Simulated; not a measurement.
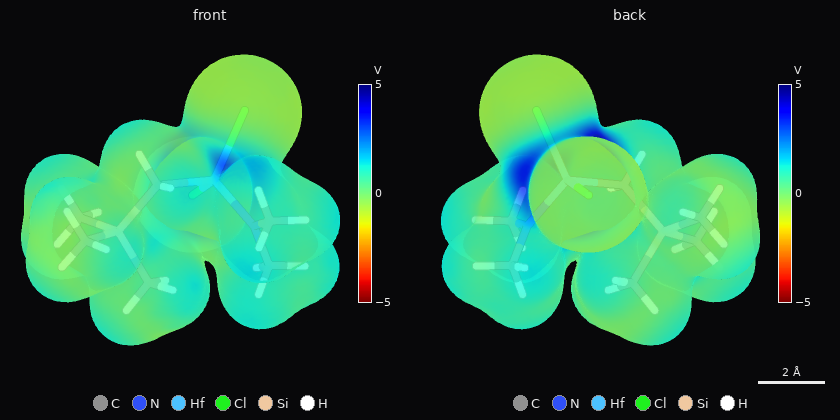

Figure. C₆H₁₇Cl₂HfNSi (SMILES C[N](C)[Hf]([Cl])([Cl])[CH2][Si](C)(C)C). The electrostatic potential painted on the density surface at 0.004 e/bohr³, seen from the front and from behind; the colour scale runs from red (negative) to blue (positive).

Geometry: PBE0-D4/def2-TZVP; core potentials replace the inner electrons of Hf.

Method: RKS PBE0-D4/def2-TZVPP.

The calculation's input:

```
crystal:
  periodic: [false, false, false]
  atoms:
    - {symbol: C, position_ang: [0.287086, 1.300757, 2.839930]}
    - {symbol: N, position_ang: [0.105535, 1.882942, 1.528590]}
    - {symbol: C, position_ang: [1.197129, 2.738254, 1.129048]}
    - {symbol: Hf, position_ang: [-1.548483, 1.389499, 0.525385]}
    - {symbol: Cl, position_ang: [-1.619266, 2.462426, -1.574788]}
    - {symbol: Cl, position_ang: [-3.432523, 1.651831, 1.927999]}
    - {symbol: C, position_ang: [-1.309558, -0.767471, 0.226254]}
    - {symbol: Si, position_ang: [-0.121343, -1.364371, -1.097753]}
    - {symbol: C, position_ang: [-0.944563, -1.256271, -2.777030]}
    - {symbol: C, position_ang: [0.372038, -3.144851, -0.764549]}
    - {symbol: C, position_ang: [1.433498, -0.308712, -1.093103]}
    - {symbol: H, position_ang: [1.182754, 0.666110, 2.875941]}
    - {symbol: H, position_ang: [-0.569858, 0.676487, 3.117784]}
    - {symbol: H, position_ang: [0.384541, 2.074533, 3.612386]}
    - {symbol: H, position_ang: [1.326155, 3.571585, 1.832272]}
    - {symbol: H, position_ang: [1.017414, 3.159953, 0.138021]}
    - {symbol: H, position_ang: [2.143398, 2.182513, 1.090834]}
    - {symbol: H, position_ang: [-2.300933, -1.202830, 0.032523]}
    - {symbol: H, position_ang: [-0.970370, -1.175836, 1.190332]}
    - {symbol: H, position_ang: [-1.242046, -0.231476, -3.012540]}
    - {symbol: H, position_ang: [-1.838918, -1.884286, -2.815884]}
    - {symbol: H, position_ang: [-0.265619, -1.596862, -3.563665]}
    - {symbol: H, position_ang: [1.053036, -3.517374, -1.535171]}
    - {symbol: H, position_ang: [0.876146, -3.239514, 0.201252]}
    - {symbol: H, position_ang: [-0.504871, -3.797514, -0.747363]}
    - {symbol: H, position_ang: [1.223339, 0.722974, -1.390307]}
    - {symbol: H, position_ang: [1.894115, -0.286259, -0.101504]}
    - {symbol: H, position_ang: [2.172146, -0.706237, -1.794895]}
basis:
  gaussian: {orbitals: def2-TZVPP}
hamiltonian: {xc: pbe0, dispersion: d4}
output: {orbitals: {seedname: orbitals}}
```

Run with:

```sh
dft run in.yaml --threads 11 --pin off --events-out ev --progress --plain --max-ram 174080MiB --backend cuda --devices 0, --max-vram 75GiB
```

Describe the electrostatic potential map.

The most negative region (about −0.5 V) lies over Cl6, the most positive (about +4.2 V) over Hf4.

Time and hardware: the PBE0-D4/def2-TZVPP single point behind this (28 atoms in its input) needed 2.7 s (wall time) on one NVIDIA H100 GPU, with 11 threads of AMD EPYC 7R13. The host was shared, so the time is rough. The program was a development build.
